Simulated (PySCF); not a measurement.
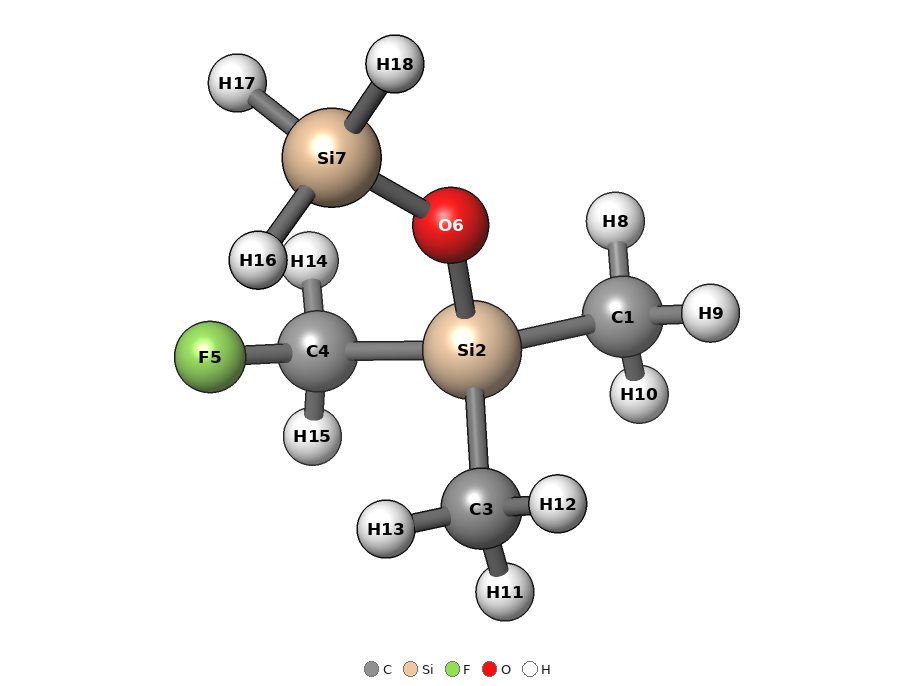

Computed geometry: PBE0-D3(BJ)/def2-SVP optimisation. No frequency run is at hand to confirm it as a minimum. Method: B3LYP/pcJ-1 indirect spin-spin coupling, non-relativistic, gas phase (PySCF 2.14.0). Isotopes: 13C, 19F, 1H, 17O, 29Si.

Give the spin–spin coupling constants of these pairs, with the number of bonds between them: C4/F5, O6/Si7, Si7/H16, F5/H14, C1/F5.

```json
{"pair": "C4, F5", "bonds apart": "1", "J (Hz)": "−223.3"}
{"pair": "O6, Si7", "bonds apart": "1", "J (Hz)": "−24.4"}
{"pair": "Si7, H16", "bonds apart": "1", "J (Hz)": "−234.9"}
{"pair": "F5, H14", "bonds apart": "2", "J (Hz)": "55.3"}
{"pair": "C1, F5", "bonds apart": "3", "J (Hz)": "4.7"}
```

Density functionals are unreliable for couplings to fluorine, so those rows may be far off.

The B3LYP/pcJ-1 indirect spin-spin coupling run behind this (18 atoms in its input) took 2.4 min of wall time on one thread of Arm Neoverse V1, with a peak memory of 1.3 GiB. The host was shared with other jobs.
